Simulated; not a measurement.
## Single-point calculation, with input and output: SnNH$_{4}$ClO$_{2}$

The run: single-point calculation of SnNH$_{4}$ClO$_{2}$, SMILES [NH2][Sn]([OH])([OH])[Cl]. Method and program: RKS SVWN5/STO-3G.

The geometry comes from this level: PBE0-D4/def2-TZVP.

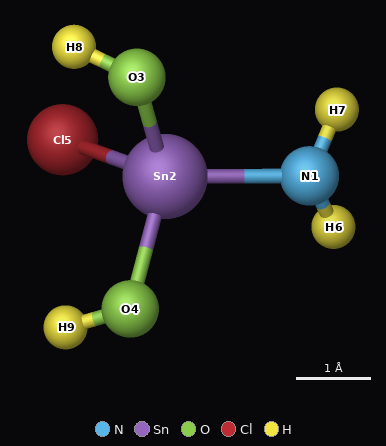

Figure 1. The input geometry (ball-and-stick view, seen at a tilt; atoms are numbered from 1 in the order of the input). Sticks mark near contacts. Bond lengths as drawn: Cl–Sn 2.34 Å, H–N 1.01 Å, H–O 0.96 Å, N–Sn 1.98 Å and O–Sn 1.94 Å.

**Input file**
```yaml
crystal:
  periodic: [true, true, true]
  atoms:
    - {symbol: N, position_ang: [-0.765113, 0.353610, -1.574046]}
    - {symbol: Sn, position_ang: [0.097926, -0.038267, 0.169722]}
    - {symbol: O, position_ang: [1.132386, -1.662964, -0.077334]}
    - {symbol: O, position_ang: [-1.336295, -0.206870, 1.467824]}
    - {symbol: Cl, position_ang: [1.586787, 1.516955, 1.078646]}
    - {symbol: H, position_ang: [-1.364698, 1.167949, -1.559136]}
    - {symbol: H, position_ang: [-0.113713, 0.435315, -2.343358]}
    - {symbol: H, position_ang: [1.920524, -1.683130, 0.472290]}
    - {symbol: H, position_ang: [-1.069503, 0.071001, 2.348292]}
basis:
  gaussian: {orbitals: STO-3G, nuclear_model: gaussian}
hamiltonian: {xc: {name: SVWN5}}
accuracy: high
output: {forces: true}
```

Machine: 4 threads of Arm Neoverse V2, 23 GiB of memory available, shared host.

Launched with:
```bash
dft run in.yaml --threads 4 --pin off --events-out ev --progress --plain --max-ram 10444MiB
```

**The program's output**
```
Error: YAML parse error: error: line 2 column 3: crystal: missing field `lattice` (a structure is typed as `lattice` and `atoms`, a molecule's as `atoms` in Å alone, or read from a run's directory, `checkpoint`)
 --> <input>:2:3
  |
1 | crystal:
2 |   periodic: [true, true, true]
  |   ^ crystal: missing field `lattice` (a structure is typed as `lattice` and `atoms`, a molecule's as `atoms` in Å alone, or read from a run's directory, `checkpoint`)
3 |   atoms:
4 |     - {symbol: N, position_ang: [-0.765113, 0.353610, -1.574046]}
  |
```

**What the run reported**

```json
{"quantity": "outcome", "value": "refused by the program"}
```

**What went wrong**

The input was spoiled on purpose: periodic. The program refused the input: “YAML parse error: error: line 2 column 3: crystal: missing field `lattice` (a structure is typed as `lattice` and `atoms`, a molecule's as `atoms` in Å alone, or read from a run's directory, `checkpoint`) --> <input>:2:3 | 1 | crystal: 2 | periodic: [true, true, true] | ^ crystal: missing field `lattice` (a structure …”

The run behind this (9 atoms in its input) lasted 0.05 s of wall time on 4 threads of Arm Neoverse V2. The machine was shared, so the time is rough. The program was a development build.
